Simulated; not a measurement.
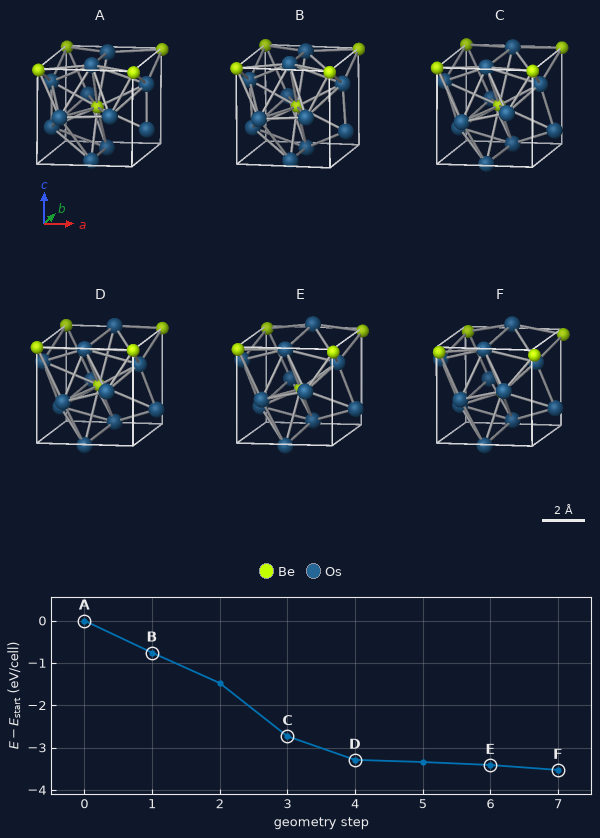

Frames of a relaxation of crystalline BeOs$_{3}$ (built on the A15_223 type) (coarse preliminary run), marked on the history of the run. Style: ball-and-stick. Shown: the cell of the calculation, slightly off an axis.

Case: A15 type (Pm-3n, No. 223); cell x1, atoms moved at random (sigma 0.05 Å) and cell strained at random (1.5 %), then relaxed without symmetry.

Computed with DFT PBE, scalar-relativistic, plane waves, PAW. Set-up: plane-wave cutoff 420 eV; k-point mesh 6 × 6 × 6; occupations gaussian; smearing width 0.1 eV; no spin polarisation; cell and atoms relaxed; force threshold 0.015 eV/Å; at most 120 steps.

### What happens along the run?

The run was cut off at its time limit before the relaxation converged, so the last structure is only a point on the way. After 7 geometry steps the energy has fallen by 3.529 eV per cell of the calculation. The largest force component goes from 3.7 to 0.31 eV/Å. Pressure: 5.21 GPa at the start and −0.01 GPa at the end. The largest moves relative to the cell, 0.52 Å, are those of Os atoms. By element the largest moves are Os 0.52 Å, Be 0.39 Å. The volume changes by +1.0 %, with a 4.796 → 4.797 Å (0.0 %), b 4.781 → 4.770 Å (−0.2 %), c 4.738 → 4.792 Å (+1.1 %), α 88.5° → 91.2°, β 87.6° → 88.2°, γ 89.0° → 88.6°. Some distances before and after: Os–Os 2.807 → 3.844 Å, Be–Os 2.578 → 3.397 Å, Be–Os 2.679 → 3.333 Å, Be–Os 2.744 → 3.389 Å. The space group stays P1 (No. 1). Cost: 9.1 min on 1 thread of Arm Neoverse V2 (shared host), peak memory 0.7 GiB. From step 0 to 1: an Os atom moves most (0.16 Å), volume −0.7 %, energy −0.756 eV per cell of the calculation. From step 1 to 3: an Os atom moves most (0.35 Å), volume +2.3 %, energy −1.976 eV per cell of the calculation. From step 3 to 4: an Os atom moves most (0.20 Å), volume −0.1 %, energy −0.559 eV per cell of the calculation. From step 4 to 6: a Be atom moves most (0.21 Å), energy −0.121 eV per cell of the calculation. From step 6 to 7: a Be atom moves most (0.20 Å), volume −0.4 %, energy −0.117 eV per cell of the calculation.
